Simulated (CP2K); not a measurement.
**BSiH5 (boranylsilane): PM3**

What is the vertical singlet–triplet gap of BSiH5 (boranylsilane) at PM3? 

The results are computed with CP2K 2026.2.

3 further runs of the same task are left out: 1 that didn't finish, 2 set aside as unsound or not needed.

### Step 1. Starting point

BSiH5: 7 atoms, total charge 0, spin state singlet. As SMILES, `B[SiH3]`. Geometry: relaxed at PBE0-D4/def2-TZVP.

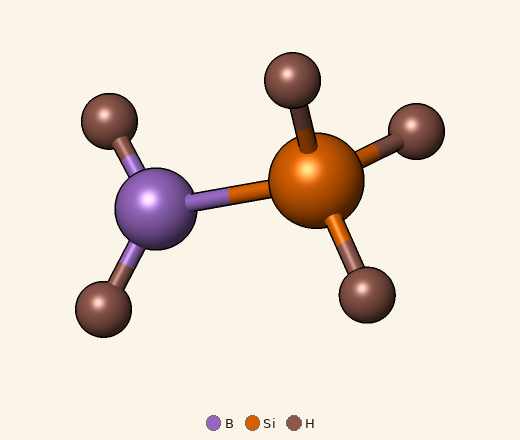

The structure, seen from a chosen angle (boron purple, silicon orange, hydrogen brown).

### Step 2. The energy at PM3

mol.inp

```
&GLOBAL
 PROJECT_NAME mol
 RUN_TYPE ENERGY
 PRINT_LEVEL MEDIUM
&END

&FORCE_EVAL
 METHOD QS
 &DFT
  CHARGE 0
  MULTIPLICITY 1
  &QS
   METHOD PM3
   EPS_DEFAULT 1.0E-10
   &SE
    &COULOMB
     CUTOFF [angstrom] 50
     RC_RANGE [angstrom] 0
    &END
    &EXCHANGE
     CUTOFF [angstrom] 50
     RC_RANGE [angstrom] 0
    &END
   &END
  &END
  &POISSON
   PERIODIC NONE
   POISSON_SOLVER ANALYTIC
  &END
  &SCF
   SCF_GUESS ATOMIC
   EPS_SCF 1.0E-06
   MAX_SCF 150
   ADDED_MOS 8
   &DIAGONALIZATION
    ALGORITHM STANDARD
   &END
   &MIXING
    METHOD DIRECT_P_MIXING
    ALPHA 0.4
   &END
  &END
  &PRINT
   &MOMENTS
    PERIODIC F
    REFERENCE COM
    MAX_MOMENT 1
   &END
   &MO ON
    ENERGIES T
    OCCUPATION_NUMBERS T
    NDIGITS 6
    &EACH
     QS_SCF 0
    &END
    ADD_LAST NUMERIC
   &END
   &HIRSHFELD OFF
   &END
  &END
 &END
 &SUBSYS
  &CELL
   ABC [angstrom] 12.6 13.4 12.4
   PERIODIC NONE
  &END
  &COORD
   B     -0.043200    -1.189000     0.204300
   Si     0.089100     0.785300    -0.148500
   H     -1.126000    -1.690600     0.290100
   H      0.906400    -1.902500     0.335400
   H     -0.616000     1.093400    -1.427200
   H     -0.623600     1.516700     0.939600
   H      1.474500     1.318800    -0.239500
  &END
  &TOPOLOGY
   &CENTER_COORDINATES
   &END
  &END
 &END
&END
```

Started as:

```sh
$ OMP_NUM_THREADS=1 cp2k.psmp mol.inp > mol.out
```

Output (excerpt; [...] marks lines left out):

```text
CP2K| version string:                                       CP2K version 2026.2
[...]
 GLOBAL| Method name                                                        CP2K
[...]
 GLOBAL| Run type                                                         ENERGY
[...]
 *** WARNING in qs_environment.F:2210 :: More added MOs requested than     ***
 *** available. The full set of unoccupied MOs will be used. Use           ***
 *** 'ADDED_MOS -1' to always use all available MOs and to get rid of this ***
[...]
                             - Atoms:                                          7
[...]
                             - Spherical basis functions:                     13
[...]
 Number of electrons:                                                         12
[...]
     1 P_Mix/Diag. 0.40E+00    0.0     0.78360078        -5.0235838650 -5.02E+00
[...]
    17 DIIS/Diag.  0.18E-06    0.0     0.00000036        -7.5593609348 -1.01E-12
  *** SCF run converged in    17 steps ***
  Core-core repulsion energy [eV]:                            308.77685641066051
  Core Hamiltonian energy [eV]:                              -270.55645202199639
  Two-electron integral energy [eV]:                         -487.84215299209563
  Electronic energy [eV]:                                    -514.47752851804421
  Total energy [eV]:                                         -205.70067210738370
  Atomic reference energy [eV]:                               207.14617726552893
  Heat of formation [kcal/mol]:                                33.33414348172247
[...]
 SE_DIPOLE| Moment [Debye]          0.04034748       0.31251446      -0.05591400
 SE_DIPOLE| Derivative [a.u.]       0.00000000       0.00000000       0.00000000
 ENERGY| Total FORCE_EVAL ( QS ) energy [hartree]             -7.559360934810462
[...]
```

It took 0.22 s on 1 thread of Arm Neoverse V2, shared host.

### Step 3. The triplet, same level

run.inp

```
&GLOBAL
  PROJECT run
  RUN_TYPE ENERGY
  PRINT_LEVEL MEDIUM
&END GLOBAL
&FORCE_EVAL
  METHOD QUICKSTEP
  &DFT
    CHARGE 0
    MULTIPLICITY 3
    LSD T
    &QS
      METHOD PM3
      EPS_DEFAULT 1.0E-10
      &SE
        &COULOMB
          CUTOFF [angstrom] 50
          RC_RANGE [angstrom] 0
        &END COULOMB
        &EXCHANGE
          CUTOFF [angstrom] 50
          RC_RANGE [angstrom] 0
        &END EXCHANGE
      &END SE
    &END QS
    &POISSON
      PERIODIC NONE
      POISSON_SOLVER ANALYTIC
    &END POISSON
    &SCF
      SCF_GUESS ATOMIC
      EPS_SCF 1.0E-06
      MAX_SCF 40
      &OT ON
        MINIMIZER CG
        PRECONDITIONER FULL_SINGLE_INVERSE
      &END OT
      &OUTER_SCF
        EPS_SCF 1.0E-06
        MAX_SCF 10
      &END OUTER_SCF
    &END SCF
    &PRINT
      &MOMENTS
        PERIODIC F
        REFERENCE COM
        MAX_MOMENT 1
      &END MOMENTS
      &MO_CUBES
        NLUMO 3
        NHOMO -1
        WRITE_CUBE F
      &END MO_CUBES
      &HIRSHFELD OFF
      &END HIRSHFELD
    &END PRINT
  &END DFT
  &SUBSYS
    &CELL
      ABC [angstrom] 12.6 13.4 12.4
      PERIODIC NONE
    &END CELL
    &COORD
      B     -0.043200    -1.189000     0.204300
      Si     0.089100     0.785300    -0.148500
      H     -1.126000    -1.690600     0.290100
      H      0.906400    -1.902500     0.335400
      H     -0.616000     1.093400    -1.427200
      H     -0.623600     1.516700     0.939600
      H      1.474500     1.318800    -0.239500
    &END COORD
    &TOPOLOGY
      &CENTER_COORDINATES
      &END CENTER_COORDINATES
    &END TOPOLOGY
  &END SUBSYS
&END FORCE_EVAL
```

Started as:

```sh
$ OMP_NUM_THREADS=1 cp2k.psmp -i run.inp -o run.out
```

Output (excerpt; [...] marks lines left out):

```text
CP2K| version string:                                       CP2K version 2026.2
[...]
 GLOBAL| Method name                                                        CP2K
[...]
 GLOBAL| Run type                                                         ENERGY
[...]
                             - Atoms:                                          7
[...]
                             - Spherical basis functions:                     13
[...]
 Number of electrons:                                                          7
[...]
     1 OT CG       0.80E-01    0.0     0.15925130        -5.5650354795 -5.57E+00
[...]
    22 OT CG       0.97E+00    0.0     0.00000073        -7.4253730651 -3.05E-10
  *** SCF run converged in    22 steps ***
  Core-core repulsion energy [eV]:                            308.77685641066051
  Core Hamiltonian energy [eV]:                              -268.90831323212171
  Two-electron integral energy [eV]:                         -483.84643986364176
  Electronic energy [eV]:                                    -510.83153316394259
  Total energy [eV]:                                         -202.05467675328205
  Atomic reference energy [eV]:                               207.14617726552893
  Heat of formation [kcal/mol]:                               117.41280040140158
[...]
 SE_DIPOLE| Moment [Debye]         -0.13129782      -1.38258544       0.24697443
 SE_DIPOLE| Derivative [a.u.]       0.00000000       0.00000000       0.00000000
 *** WARNING in qs_scf_post_se.F:140 :: Printing of MO cube files not ***
 *** implemented for Semi-Empirical method.                           ***
 ENERGY| Total FORCE_EVAL ( QS ) energy [hartree]             -7.425373065126164
[...]
```

Wall time 1.1 s (1 thread of Arm Neoverse V2, shared host).

### Step 4. What came out

At PM3:

| quantity | value |
| --- | --- |
| singlet: total energy | -7.55936 Eh |
| singlet: dipole moment | 0.32 D |
| singlet: HOMO energy | -10.04 eV |
| singlet: LUMO energy | 0.09 eV |
| singlet: HOMO–LUMO gap | 10.14 eV |
| singlet: heat of formation | 33.3 kcal/mol |
| triplet: total energy | -7.42537 Eh |
| triplet: dipole moment | 1.41 D |
| triplet: heat of formation | 117.4 kcal/mol |
| vertical energy of the triplet above the singlet | 3.646 eV |

What this shows: At this shape the triplet lies 3.65 eV (352 kJ/mol) above the singlet.
